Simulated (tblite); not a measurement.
Saddle-point search, with input and output: C₂H₄O₂

- system: C₂H₄O₂, SMILES CC(=O)O
- method: GFN2-xTB saddle search (eigenvector following) and harmonic vibrations, gas phase (tblite 0.8.0)

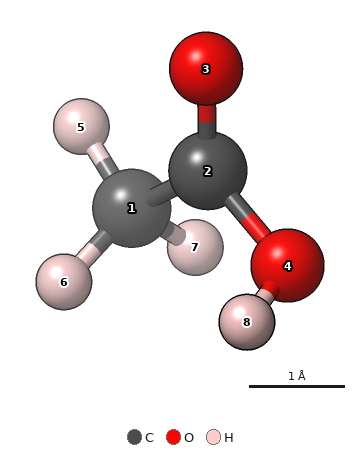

Fig. 1: The starting structure (ball-and-stick view, seen at an oblique angle; atoms are numbered from 1 in the order of the input).

**Input file**
```
{"job": {"xc": "GFN2-xTB", "basis": "xTB", "kind": "saddle"}, "charge": 0, "multiplicity": 1}
C     -0.885830    -0.050890    -0.068887
C      0.534342     0.430434    -0.165694
O      0.869634     1.562437    -0.329926
O      1.454304    -0.592159    -0.106864
H     -1.573005     0.766282    -0.266340
H     -1.069340    -0.448177     0.928777
H     -1.038993    -0.856354    -0.783252
H      1.708890    -0.811573     0.792187
```

The first line tells a small driver script what to run in tblite; the rest is the geometry in Å.

Run as:
```bash
OMP_NUM_THREADS=1 python <driver script> task.json out
```

**Log**
```
step      E/eV     max force
  0    -392.89782   0.0443
  1    -392.89755   0.1294
  2    -392.89774   0.0297
  3    -392.89767   0.1045
  4    -392.89790   0.0149
  5    -392.89794   0.0314
  6    -392.89797   0.0000
lowest wavenumbers (cm-1): -593.3 84.1 409.5 531.0 580.7 883.3
```

**Trajectory as extended XYZ (Å, eV, eV/Å), 7 frames, from step=0 to step=6**
```
8
Properties=species:S:1:pos:R:3:forces:R:3 step=0 energy=-392.89782
C    -0.8858   -0.0509   -0.0689   -0.0390   0.0090   0.0190
C     0.5343    0.4304   -0.1657    0.0250  -0.0200  -0.0010
O     0.8696    1.5624   -0.3299    0.0070  -0.0010   0.0130
O     1.4543   -0.5922   -0.1069   -0.0320  -0.0120  -0.0160
H    -1.5730    0.7663   -0.2663    0.0060  -0.0090  -0.0030
H    -1.0693   -0.4482    0.9288    0.0070   0.0020  -0.0160
H    -1.0390   -0.8564   -0.7833   -0.0010   0.0020  -0.0100
H     1.7089   -0.8116    0.7922    0.0270   0.0290   0.0140
8
Properties=species:S:1:pos:R:3:forces:R:3 step=1 energy=-392.89755
C    -0.8842   -0.0515   -0.0652   -0.0370  -0.0250   0.0060
C     0.5374    0.4246   -0.1802    0.0370   0.0750  -0.0160
O     0.8724    1.5485   -0.4015   -0.0280  -0.1240   0.0240
O     1.4590   -0.5928   -0.0726   -0.0110   0.0320   0.0230
H    -1.5706    0.7811   -0.1994    0.0380  -0.0570   0.0090
H    -1.0446   -0.5148    0.9092    0.0040   0.0340  -0.0750
H    -1.0599   -0.8089   -0.8299    0.0060   0.0570   0.0580
H     1.6905   -0.7862    0.8398   -0.0080   0.0100  -0.0300
8
Properties=species:S:1:pos:R:3:forces:R:3 step=2 energy=-392.89774
C    -0.8842   -0.0516   -0.0659    0.0100   0.0060  -0.0020
C     0.5369    0.4280   -0.1737   -0.0080  -0.0170   0.0050
O     0.8699    1.5556   -0.3684    0.0060   0.0280  -0.0080
O     1.4602   -0.5885   -0.0900    0.0020  -0.0080   0.0010
H    -1.5705    0.7721   -0.2314   -0.0100   0.0150  -0.0020
H    -1.0558   -0.4820    0.9184   -0.0010  -0.0100   0.0190
H    -1.0491   -0.8313   -0.8057   -0.0020  -0.0130  -0.0150
H     1.6927   -0.8023    0.8167    0.0020  -0.0010   0.0030
8
Properties=species:S:1:pos:R:3:forces:R:3 step=3 energy=-392.89767
C    -0.8841   -0.0516   -0.0648   -0.0340  -0.0230   0.0060
C     0.5378    0.4227   -0.1829    0.0280   0.0610  -0.0130
O     0.8732    1.5437   -0.4165   -0.0220  -0.1000   0.0210
O     1.4589   -0.5935   -0.0643   -0.0080   0.0270   0.0040
H    -1.5695    0.7837   -0.1845    0.0340  -0.0510   0.0070
H    -1.0404   -0.5293    0.9029    0.0030   0.0320  -0.0650
H    -1.0654   -0.7971   -0.8395    0.0050   0.0480   0.0510
H     1.6897   -0.7785    0.8495   -0.0060   0.0060  -0.0120
8
Properties=species:S:1:pos:R:3:forces:R:3 step=4 energy=-392.89790
C    -0.8841   -0.0517   -0.0655    0.0050   0.0030  -0.0010
C     0.5373    0.4257   -0.1774   -0.0040  -0.0080   0.0030
O     0.8712    1.5505   -0.3874    0.0030   0.0140  -0.0040
O     1.4598   -0.5904   -0.0798    0.0010  -0.0030  -0.0030
H    -1.5698    0.7764   -0.2126   -0.0050   0.0070  -0.0010
H    -1.0499   -0.5008    0.9117    0.0000  -0.0050   0.0090
H    -1.0559   -0.8173   -0.8189   -0.0010  -0.0060  -0.0070
H     1.6915   -0.7925    0.8298    0.0010  -0.0010   0.0050
8
Properties=species:S:1:pos:R:3:forces:R:3 step=5 energy=-392.89794
C    -0.8842   -0.0518   -0.0648   -0.0110  -0.0070   0.0010
C     0.5378    0.4224   -0.1825    0.0090   0.0180  -0.0040
O     0.8730    1.5431   -0.4139   -0.0070  -0.0300   0.0060
O     1.4591   -0.5932   -0.0656   -0.0020   0.0070   0.0090
H    -1.5687    0.7824   -0.1862    0.0110  -0.0160   0.0020
H    -1.0417   -0.5270    0.9022    0.0010   0.0100  -0.0200
H    -1.0655   -0.7976   -0.8373    0.0020   0.0150   0.0160
H     1.6902   -0.7783    0.8481   -0.0030   0.0030  -0.0110
8
Properties=species:S:1:pos:R:3:forces:R:3 step=6 energy=-392.89797
C    -0.8842   -0.0519   -0.0649    0.0000   0.0000   0.0000
C     0.5378    0.4226   -0.1819    0.0000   0.0000   0.0000
O     0.8728    1.5434   -0.4113    0.0000   0.0000   0.0000
O     1.4592   -0.5927   -0.0669    0.0000   0.0000   0.0000
H    -1.5685    0.7814   -0.1887    0.0000   0.0000   0.0000
H    -1.0428   -0.5243    0.9026    0.0000   0.0000   0.0000
H    -1.0648   -0.7991   -0.8352    0.0000   0.0000   0.0000
H     1.6905   -0.7794    0.8462    0.0000   0.0000   0.0000
```

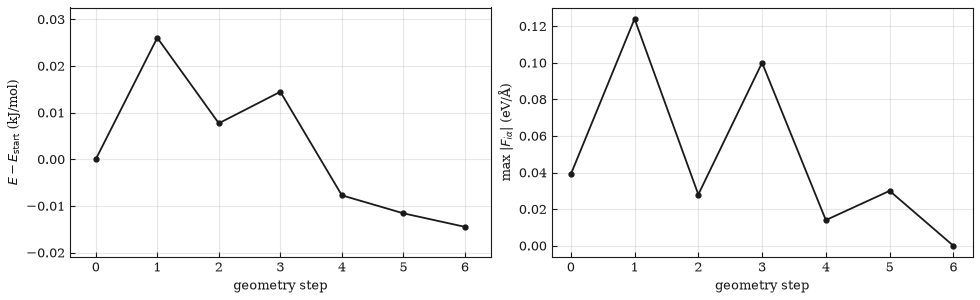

Fig. 2: Progress of the saddle-point search, step by step (steps are counted from 0).

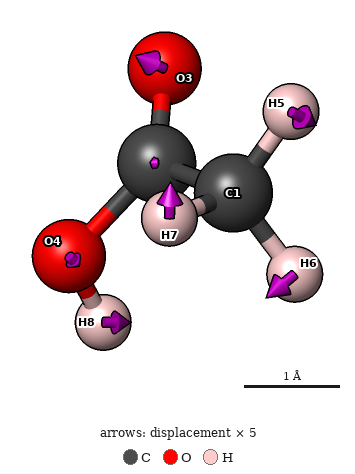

Fig. 3: The starting structure with the displacements as pink arrows, magnified 5 times (ball-and-stick view, seen at a tilt). The two geometries are laid on each other by the best rigid fit. The atom that moves furthest after the best rigid fit is H6 (0.085 Å). Largest moves by element: H 0.085 Å, O 0.084 Å, C 0.018 Å. Over 6 geometry steps the energy falls by 0.01 kJ/mol. The largest force component goes from 0.039 to under 0.0001 eV/Å. (Atoms are counted from 1 in the order of the input.)

**Summary**

```json
{"quantity": "outcome", "value": "converged"}
{"quantity": "total energy", "value": "−392.8980 eV"}
{"quantity": "point group", "value": "C1"}
{"quantity": "hardware", "value": "1 CPU thread, shared host"}
{"quantity": "peak memory", "value": "0.19 GiB"}
```

Cost: the tblite run behind this (8 atoms in its input) took 0.49 s of wall time on one thread of Arm Neoverse V1. The machine was shared, so the time is rough.
